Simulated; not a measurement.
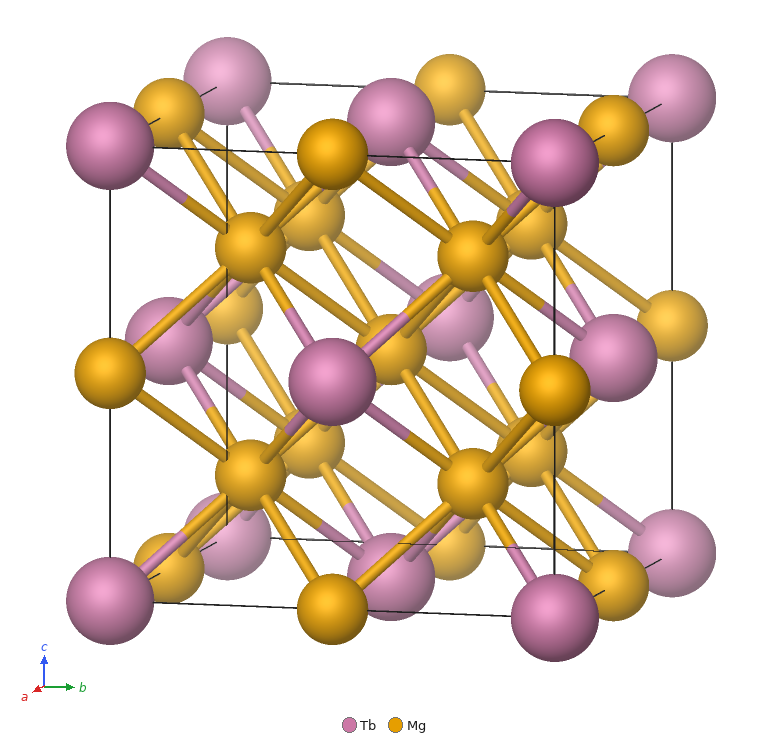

Crystal structure, ball-and-stick style, seen slightly off an axis. Atoms at the boundary of the conventional unit cell (the box) are drawn once for each face, edge or corner they touch.

The composition is TbMg$_{3}$.

Q: Which prototype does it follow?

A: D0₃ (BiF₃ or Fe₃Al type).

Q: What kind of network do the bonds form?

A: The bonds build a three-dimensional framework.

Provenance: a structure type known for this compound. The cell was then strained or its atoms displaced on purpose. It was relaxed at fixed volume with DFT PBE+U, scalar-relativistic, plane waves, PAW.

The PBE+U fixed-volume relaxation behind this (8 atoms in its input) took 73 s (wall time) on 2 threads of Arm Neoverse V1, with a peak memory of 1.2 GiB. The host was shared, so the time is rough. The program was a development build.
